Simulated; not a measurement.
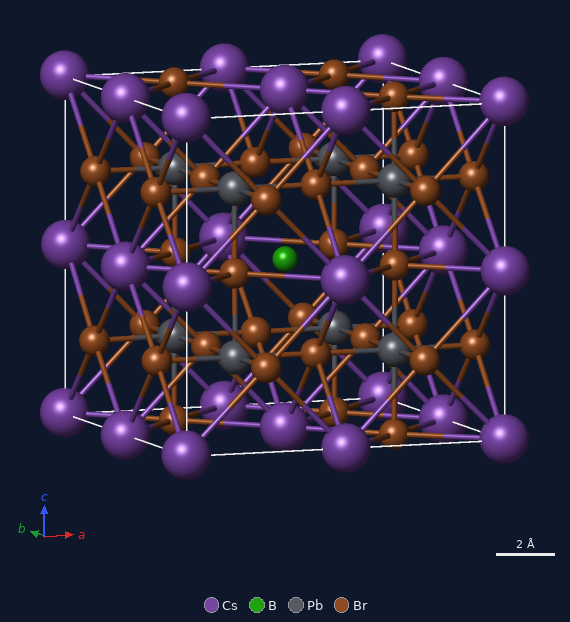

Fig. 1: The starting structure (ball-and-stick view of the cell of the calculation, seen slightly off an axis). An atom can appear more than once, as a periodic image.

Cs7Pb8BBr23: geometry relaxation (part 1 of 3)

Cs7Pb8BBr23 (defect cell, 39 atoms in the cell), computed with DFT, PBEsol, PAW, plane waves.

**Input file**
```yaml
crystal:
  lattice:
    - [11.763330, 0.000000, 0.000000]
    - [0.000000, 11.763330, 0.000000]
    - [0.000000, 0.000000, 11.763330]
  atoms:
    - { symbol: Cs, position: [0.999715, 0.003852, 0.003588] }
    - { symbol: Cs, position: [0.002053, 0.000453, 0.501857] }
    - { symbol: Cs, position: [0.997999, 0.498694, 0.999982] }
    - { symbol: Cs, position: [0.999332, 0.502292, 0.500024] }
    - { symbol: Cs, position: [0.500930, 0.001011, 0.000881] }
    - { symbol: Cs, position: [0.499745, 0.003445, 0.498905] }
    - { symbol: Cs, position: [0.498154, 0.497833, 0.000684] }
    - { symbol: B, position: [0.500067, 0.499248, 0.498456], spin: 0.333 }
    - { symbol: Pb, position: [0.248756, 0.248516, 0.250268], spin: 0.333 }
    - { symbol: Pb, position: [0.246624, 0.249465, 0.750590], spin: 0.333 }
    - { symbol: Pb, position: [0.248911, 0.751120, 0.251507] }
    - { symbol: Pb, position: [0.250068, 0.749883, 0.748666] }
    - { symbol: Pb, position: [0.749541, 0.250295, 0.248694] }
    - { symbol: Pb, position: [0.748298, 0.247280, 0.750682] }
    - { symbol: Pb, position: [0.752038, 0.747558, 0.250932] }
    - { symbol: Pb, position: [0.750762, 0.749340, 0.751199] }
    - { symbol: Br, position: [0.246968, 0.251745, 0.499139] }
    - { symbol: Br, position: [0.248029, 0.751646, 0.001195] }
    - { symbol: Br, position: [0.249901, 0.749645, 0.498206] }
    - { symbol: Br, position: [0.748571, 0.251900, 0.998389] }
    - { symbol: Br, position: [0.749467, 0.246598, 0.500027] }
    - { symbol: Br, position: [0.750459, 0.748916, 0.000745] }
    - { symbol: Br, position: [0.750059, 0.750024, 0.499267] }
    - { symbol: Br, position: [0.002033, 0.250643, 0.251127] }
    - { symbol: Br, position: [0.998982, 0.251226, 0.750770] }
    - { symbol: Br, position: [0.997331, 0.751548, 0.248284] }
    - { symbol: Br, position: [0.999797, 0.749325, 0.750892] }
    - { symbol: Br, position: [0.500214, 0.249587, 0.249804] }
    - { symbol: Br, position: [0.501652, 0.249824, 0.749911] }
    - { symbol: Br, position: [0.503159, 0.748500, 0.249947] }
    - { symbol: Br, position: [0.501414, 0.751147, 0.752942] }
    - { symbol: Br, position: [0.249474, 0.997987, 0.251287] }
    - { symbol: Br, position: [0.251253, 0.999831, 0.747618] }
    - { symbol: Br, position: [0.252282, 0.497211, 0.251221] }
    - { symbol: Br, position: [0.248980, 0.498785, 0.748049] }
    - { symbol: Br, position: [0.747996, 0.998967, 0.249099] }
    - { symbol: Br, position: [0.752027, 0.003027, 0.751155] }
    - { symbol: Br, position: [0.753228, 0.498582, 0.250575] }
    - { symbol: Br, position: [0.751687, 0.499652, 0.749401] }
  symmetry: { detect: false }
kpoints:
  mp_grid: { grid: [1, 1, 1], shift: [0.25, 0.25, 0.25] }
hamiltonian:
  xc: pbesol
magnetization:
  spin_polarized: true
scf:
  occupations: { method: fermi_dirac, width: 0.01 }
relax:
  f_tol: 0.03
  max_steps: 80
  escape_saddle: false
  adjacent_minimum: "off"
output:
  forces: true
  eigenvalues: true
  populations: true
```

Machine: 1 × NVIDIA H100 80GB HBM3, 4 threads of AMD EPYC, 65 GiB of memory available, shared host.

Launch command:
```bash
dft run in.yaml --threads 4 --pin off --max-ram 61750MiB --runs-dir r --events-out ev --progress --plain --backend cuda --devices 0, --max-vram 37GiB
```

**The program's output**
```
Pseudopotentials: kind: paw
Functional definition: PBEsol
  exchange = pbesol_x
  correlation = pbesol_c
Crystal: 39 atoms, lattice volume = 1627.762 Å³
Basis set: ecut = 420 eV, 31799 PW (Γ), exchange–correlation on 160×160×160 points (8 copies of the dense FFT grid, shifted against one another)
Bands: 209, of which v1, the nominal top of the filled ones, is band 170 counted from 1 (169 counted from 0)
Symmetry: 1 space group operations
k-points: 1
Non-local potential: Cs, projectors of the file, l = 0: 3, l = 1: 2, l = 2: 2, l = 3: 2
Non-local potential: B, projectors of the file, l = 0: 2, l = 1: 2, l = 2: 1
Non-local potential: Pb, projectors of the file, l = 0: 2, l = 1: 2, l = 2: 2, l = 3: 2
Non-local potential: Br, projectors of the file, l = 0: 2, l = 1: 2, l = 2: 2
PAW form: soft (Blöchl's): semilocal exchange-correlation on the pseudo side does not see the compensation charge
PAW frozen core: Cs, regenerated for the run's functional, and the local potential with it (the file was generated under x = pbe(κ = 0.804, μ = 0.2195149727645171), c = pbe(β = 0.06672455060314922))
PAW frozen core: B, regenerated for the run's functional, and the local potential with it (the file was generated under x = pbe(κ = 0.804, μ = 0.2195149727645171), c = pbe(β = 0.06672455060314922))
PAW frozen core: Pb, regenerated for the run's functional, and the local potential with it (the file was generated under x = pbe(κ = 0.804, μ = 0.2195149727645171), c = pbe(β = 0.06672455060314922))
PAW frozen core: Br, regenerated for the run's functional, and the local potential with it (the file was generated under x = pbe(κ = 0.804, μ = 0.2195149727645171), c = pbe(β = 0.06672455060314922))
PAW one-centre angular grid: Cs, 194 points (default); XC on 64 Gauss nodes
PAW one-centre angular grid: B, 110 points (default); XC on 64 Gauss nodes
PAW one-centre angular grid: Pb, 590 points (default); XC on 64 Gauss nodes
PAW one-centre angular grid: Br, 110 points (default); XC on 64 Gauss nodes
Starting moments: Σ|m| = 0.999 μB on 3 of 39 sites
Initial wavefunctions: pseudopotential atomic-orbital guess
Functional: x = pbesol(κ = 0.804, μ = 0.12345679012345678), c = pbesol(β = 0.046)
SCF iter   1: F=—  HF=-196281.158174 eV  |F-HF|=—  |Δ(HF+E_count)|=         —  Δρ=1.03e-2 (↑1.03e-2 ↓9.55e-3)  dr2=2.60e1  dr2_m=1.06e-1  M=0.753 μB ∫|m|=0.773 μB  β_m=0.30  ethr=3.10e-3  ⟨swp⟩=10.0  Hψ=2301  notcnv=0  defer=8
preconditioner: auto → Resta (q_TF=auto, 2.101 Å⁻¹)  ε∞=3.7  [insulator: Δε(μ)=0.039 eV  Ē_g=7.850 eV  σ=0.010 eV  W_gap=0.75  n_scr=250 (ndim 8)  ℏωp=13.0 eV  f_vac=0.029  D(μ)=21.69/eV (n_scr^D=92)  ε∞_Penn≈3.7]
spin=Collinear: Resta preconditioning applied to the charge; magnetization (m = ρ↑ − ρ↓) channel mixes plain (no charge-response kernel on spin).
SCF iter   2: F=—  HF=-196276.137366 eV  |F-HF|=—  |Δ(HF+E_count)|=    5.02e0  Δρ=7.20e-3 (↑7.20e-3 ↓6.83e-3)  dr2=1.36e1  dr2_m=4.91e-2  M=1.000 μB ∫|m|=1.084 μB  β_m=0.30  ethr=3.10e-3  ⟨swp⟩=2.5  Hψ=568  notcnv=0  defer=66
SCF iter   3: F=—  HF=-196272.550415 eV  |F-HF|=—  |Δ(HF+E_count)|=    3.59e0  Δρ=8.07e-3 (↑8.07e-3 ↓3.02e-3)  dr2=7.14e0  dr2_m=1.86e-1  M=1.006 μB ∫|m|=1.125 μB  β_m=0.30  ethr=3.10e-3  ⟨swp⟩=3.5  Hψ=1033  notcnv=0  defer=61
SCF iter   4: F=—  HF=-196272.128896 eV  |F-HF|=—  |Δ(HF+E_count)|=   4.22e-1  Δρ=7.28e-3 (↑7.28e-3 ↓2.58e-3)  dr2=4.68e0  dr2_m=1.57e-1  M=1.000 μB ∫|m|=1.083 μB  β_m=0.30  ethr=2.11e-3  ⟨swp⟩=2.5  Hψ=493  notcnv=0  defer=59
SCF iter   5: F=—  HF=-196270.880100 eV  |F-HF|=—  |Δ(HF+E_count)|=    1.25e0  Δρ=2.72e-3 (↑2.72e-3 ↓2.06e-3)  dr2=7.29e-1  dr2_m=3.65e-2  M=1.000 μB ∫|m|=1.044 μB  β_m=0.30  ethr=1.38e-3  ⟨swp⟩=3.0  Hψ=647  notcnv=0  defer=66
SCF iter   6: F=—  HF=-196271.244635 eV  |F-HF|=—  |Δ(HF+E_count)|=   3.65e-1  Δρ=6.94e-3 (↑6.94e-3 ↓2.31e-3)  dr2=3.88e0  dr2_m=1.11e-1  M=0.989 μB ∫|m|=1.039 μB  β_m=0.30  ethr=2.15e-4  ⟨swp⟩=4.5  Hψ=684  notcnv=0  defer=62
SCF iter   7: F=—  HF=-196270.964458 eV  |F-HF|=—  |Δ(HF+E_count)|=   2.80e-1  Δρ=5.49e-3 (↑5.49e-3 ↓2.08e-3)  dr2=2.96e0  dr2_m=5.61e-2  M=1.000 μB ∫|m|=1.049 μB  β_m=0.30  ethr=2.15e-4  ⟨swp⟩=3.5  Hψ=819  notcnv=0  defer=64
SCF iter   8: F=—  HF=-196271.744262 eV  |F-HF|=—  |Δ(HF+E_count)|=   7.80e-1  Δρ=8.44e-3 (↑8.44e-3 ↓1.07e-3)  dr2=3.93e0  dr2_m=2.19e-1  M=1.000 μB ∫|m|=1.118 μB  β_m=0.30  ethr=2.15e-4  ⟨swp⟩=5.5  Hψ=1186  notcnv=0  defer=62
SCF iter   9: F=—  HF=-196271.341109 eV  |F-HF|=—  |Δ(HF+E_count)|=   4.03e-1  Δρ=6.02e-3 (↑6.02e-3 ↓5.98e-4)  dr2=2.10e0  dr2_m=1.18e-1  M=1.000 μB ∫|m|=1.097 μB  β_m=0.30  ethr=2.15e-4  ⟨swp⟩=3.5  Hψ=645  notcnv=0  defer=68
SCF iter  10: F=—  HF=-196270.966621 eV  |F-HF|=—  |Δ(HF+E_count)|=   3.74e-1  Δρ=3.63e-3 (↑3.63e-3 ↓3.61e-4)  dr2=8.69e-1  dr2_m=5.29e-2  M=1.000 μB ∫|m|=1.080 μB  β_m=0.30  ethr=2.15e-4  ⟨swp⟩=4.0  Hψ=655  notcnv=0  defer=65
SCF iter  11: F=—  HF=-196270.848282 eV  |F-HF|=—  |Δ(HF+E_count)|=   1.18e-1  Δρ=2.23e-3 (↑2.23e-3 ↓4.06e-4)  dr2=4.03e-1  dr2_m=2.13e-2  M=1.000 μB ∫|m|=1.064 μB  β_m=0.30  ethr=2.15e-4  ⟨swp⟩=3.5  Hψ=645  notcnv=0  defer=64
SCF iter  12: F=—  HF=-196270.908516 eV  |F-HF|=—  |Δ(HF+E_count)|=   6.02e-2  Δρ=7.00e-3 (↑7.00e-3 ↓2.81e-4)  dr2=3.08e0  dr2_m=1.82e-1  M=0.989 μB ∫|m|=1.067 μB  β_m=0.30  ethr=1.19e-4  ⟨swp⟩=3.5  Hψ=514  notcnv=0  defer=64
SCF iter  13: F=—  HF=-196270.887476 eV  |F-HF|=—  |Δ(HF+E_count)|=   2.10e-2  Δρ=3.67e-3 (↑3.67e-3 ↓4.38e-4)  dr2=6.76e-1  dr2_m=6.23e-2  M=1.000 μB ∫|m|=1.089 μB  β_m=0.30  ethr=1.19e-4  ⟨swp⟩=3.5  Hψ=821  notcnv=0  defer=67
SCF iter  14: F=—  HF=-196270.841924 eV  |F-HF|=—  |Δ(HF+E_count)|=   4.56e-2  Δρ=2.71e-3 (↑2.71e-3 ↓3.02e-4)  dr2=5.53e-1  dr2_m=2.25e-2  M=1.000 μB ∫|m|=1.049 μB  β_m=0.30  ethr=1.19e-4  ⟨swp⟩=4.5  Hψ=512  notcnv=0  defer=67
SCF iter  15: F=—  HF=-196270.848699 eV  |F-HF|=—  |Δ(HF+E_count)|=   6.78e-3  Δρ=3.10e-3 (↑3.10e-3 ↓4.19e-4)  dr2=4.67e-1  dr2_m=4.60e-2  M=1.000 μB ∫|m|=1.086 μB  β_m=0.30  ethr=1.19e-4  ⟨swp⟩=2.5  Hψ=567  notcnv=0  defer=65
SCF iter  16: F=—  HF=-196270.852556 eV  |F-HF|=—  |Δ(HF+E_count)|=   3.86e-3  Δρ=2.58e-3 (↑2.58e-3 ↓1.68e-4)  dr2=3.94e-1  dr2_m=2.74e-2  M=1.000 μB ∫|m|=1.074 μB  β_m=0.30  ethr=1.19e-4  ⟨swp⟩=3.0  Hψ=430  notcnv=0  defer=65
Mixer restart at iter 16: flushing history
spin-set hold released at iteration 16 (site moments' squared step at or under half its running peak, from the soft ceiling on): the magnetisation degrees of freedom join the quasi-Newton model from the next iteration; the mixer history was flushed
SCF iter  17: F=—  HF=-196270.936566 eV  |F-HF|=—  |Δ(HF+E_count)|=   8.40e-2  Δρ=7.01e-3 (↑7.01e-3 ↓1.56e-4)  dr2=3.21e0  dr2_m=1.80e-1  M=0.996 μB ∫|m|=1.084 μB  β_m=0.18  ethr=1.16e-4  ⟨swp⟩=3.0  Hψ=565  notcnv=0  defer=66  recentre
SCF iter  18: F=—  HF=-196270.841055 eV  |F-HF|=—  |Δ(HF+E_count)|=   9.55e-2  Δρ=1.15e-3 (↑1.15e-3 ↓1.31e-4)  dr2=7.67e-2  dr2_m=5.86e-3  M=1.000 μB ∫|m|=1.055 μB  β_m=0.42  ethr=1.16e-4  ⟨swp⟩=3.5  Hψ=570  notcnv=0  defer=65
SCF iter  19: F=—  HF=-196270.850088 eV  |F-HF|=—  |Δ(HF+E_count)|=   9.03e-3  Δρ=4.06e-3 (↑4.06e-3 ↓7.10e-5)  dr2=1.08e0  dr2_m=6.04e-2  M=1.000 μB ∫|m|=1.057 μB  β_m=0.69  ethr=2.26e-5  ⟨swp⟩=2.5  Hψ=499  notcnv=0  defer=68  recentre
SCF iter  20: F=—  HF=-196270.847388 eV  |F-HF|=—  |Δ(HF+E_count)|=   2.70e-3  Δρ=2.09e-3 (↑2.09e-3 ↓3.14e-5)  dr2=2.76e-1  dr2_m=1.66e-2  M=1.000 μB ∫|m|=1.072 μB  β_m=0.52  ethr=2.26e-5  ⟨swp⟩=3.0  Hψ=502  notcnv=0  defer=68
Mixer restart at iter 49: flushing history
iteration 49: the SCF's residuals had fallen too slowly under its mixing. It goes on by minimising its free energy, and can end on another state than longer mixing would; under `scf.algorithm: density_mixing` no SCF does so, but by `scf.convergence.dm_fallback`
at 6 of the mixer's solves, the last at iteration 44, it left a direction of its history that read negative out of its fit and stepped the other way along it
relax step   1: F+E_penalty+E_count = -196270.84102861 eV  Δ(F+E_penalty+E_count) = +0.000e0 eV  max|allowed force component| = 4.398e-1 eV/Å  Δτ_max = 0.0000 Å  (56 SCF iters, dr2 threshold 2.25e-5 eV, accepted)
Initial density: handed on by an earlier stage of this run
Starting moments: Σ|m| = 0.999 μB on 3 of 39 sites; this step starts from the density that it was given
Initial wavefunctions: those handed on with the density
preconditioner: auto → Resta (q_TF=auto, 2.101 Å⁻¹)  ε∞=3.7  [insulator: Δε(μ)=0.402 eV  Ē_g=7.916 eV  σ=0.010 eV  W_gap=1.00  n_scr=250 (ndim 8)  ℏωp=13.0 eV  f_vac=0.076  D(μ)=0.00/eV (n_scr^D=0)  ε∞_Penn≈3.7]
spin=Collinear: Resta preconditioning applied to the charge; magnetization (m = ρ↑ − ρ↓) channel mixes plain (no charge-response kernel on spin).
relax step   2: F+E_penalty+E_count = -196271.16459136 eV  Δ(F+E_penalty+E_count) = -3.236e-1 eV  max|allowed force component| = 2.661e-1 eV/Å  Δτ_max = 0.1108 Å  (33 SCF iters, dr2 threshold 1.21e-5 eV, accepted)
[... from here on the SCF iterations and repeated set-up lines of each step are left out, up to the last step ...]
relax step   3: F+E_penalty+E_count = -196271.44081194 eV  Δ(F+E_penalty+E_count) = -2.762e-1 eV  max|allowed force component| = 1.203e-1 eV/Å  Δτ_max = 0.1956 Å  (10 SCF iters, dr2 threshold 4.43e-6 eV, accepted)
relax step   4: F+E_penalty+E_count = -196271.49651785 eV  Δ(F+E_penalty+E_count) = -5.571e-2 eV  max|allowed force component| = 8.197e-2 eV/Å  Δτ_max = 0.1867 Å  (10 SCF iters, dr2 threshold 2.95e-6 eV, accepted)
relax step   5: F+E_penalty+E_count = -196271.52568251 eV  Δ(F+E_penalty+E_count) = -2.916e-2 eV  max|allowed force component| = 4.016e-2 eV/Å  Δτ_max = 0.0927 Å  (9 SCF iters, dr2 threshold 1.37e-6 eV, accepted)
relax step   6: F+E_penalty+E_count = -196271.54766428 eV  Δ(F+E_penalty+E_count) = -2.198e-2 eV  max|allowed force component| = 4.352e-2 eV/Å  Δτ_max = 0.1076 Å  (12 SCF iters, accepted)
relax step   7: F+E_penalty+E_count = -196271.57500488 eV  Δ(F+E_penalty+E_count) = -2.734e-2 eV  max|allowed force component| = 7.694e-2 eV/Å  Δτ_max = 0.1935 Å  (12 SCF iters, accepted)
relax step   8: F+E_penalty+E_count = -196271.60285481 eV  Δ(F+E_penalty+E_count) = -2.785e-2 eV  max|allowed force component| = 1.210e-1 eV/Å  Δτ_max = 0.1943 Å  (10 SCF iters, dr2 threshold 5.92e-6 eV, accepted)
relax step   9: F+E_penalty+E_count = -196271.66397153 eV  Δ(F+E_penalty+E_count) = -6.112e-2 eV  max|allowed force component| = 1.536e-1 eV/Å  Δτ_max = 0.1953 Å  (8 SCF iters, dr2 threshold 1.46e-5 eV, accepted)
relax step  10: F+E_penalty+E_count = -196271.73008724 eV  Δ(F+E_penalty+E_count) = -6.612e-2 eV  max|allowed force component| = 1.796e-1 eV/Å  Δτ_max = 0.1948 Å  (7 SCF iters, dr2 threshold 2.36e-5 eV, accepted)
relax step  11: F+E_penalty+E_count = -196271.80774112 eV  Δ(F+E_penalty+E_count) = -7.765e-2 eV  max|allowed force component| = 2.005e-1 eV/Å  Δτ_max = 0.1918 Å  (7 SCF iters, dr2 threshold 3.22e-5 eV, accepted)
relax step  12: F+E_penalty+E_count = -196271.90856153 eV  Δ(F+E_penalty+E_count) = -1.008e-1 eV  max|allowed force component| = 2.338e-1 eV/Å  Δτ_max = 0.1949 Å  (7 SCF iters, dr2 threshold 4.02e-5 eV, accepted)
```

The PBEsol relaxation behind this (39 atoms in its input) needed 2.4 min (wall time) on one NVIDIA H100 GPU, with 4 threads of AMD EPYC 7R13. The machine was shared with other jobs. The program was a development build.
